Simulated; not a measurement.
# States layer by layer in C/Cu(111)

The density of states of C/Cu(111), projected onto the atoms of each layer (PBE, 6 × 6 k-points in the plane). Symbols along the top name the layers, the dashed line is the Fermi level. The brightest or darkest 1 % of values share one colour.

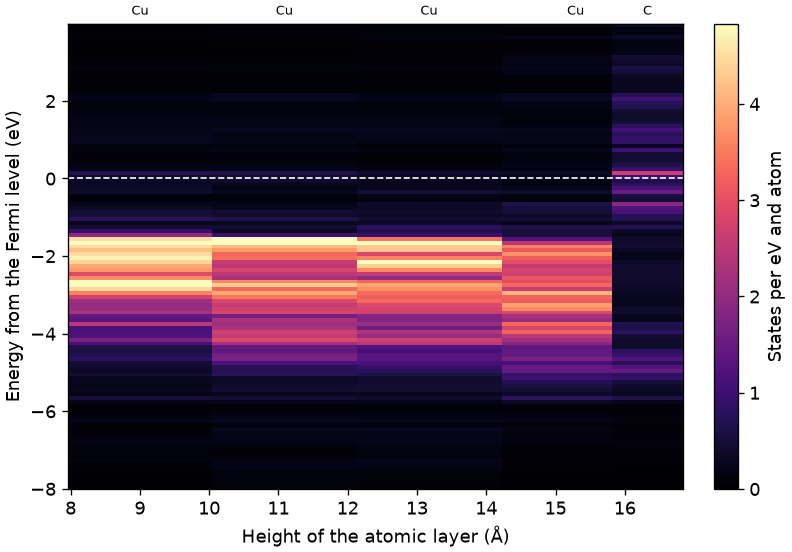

Within 1 eV of the Fermi level the C layer at 16.3 Å (one atom a cell, where full layers have four) has the most states, 0.95 per eV and atom, and the Cu layers at 11.1 and 13.2 Å the fewest, 0.23. There is one C atom to 22.6 Å² of surface. C sits on the upper face alone, in fcc hollows; whether it would rather sit elsewhere isn't told here. The lower face is bare.

Unless a measurement is named, the values are calculated.

The run (relaxation of atoms and DOS, PBE, Cu16C, 17 atoms, k-mesh 6×6×1, cutoff 420 eV) took 3.2 min on 4 threads of Arm Neoverse V1, shared host.
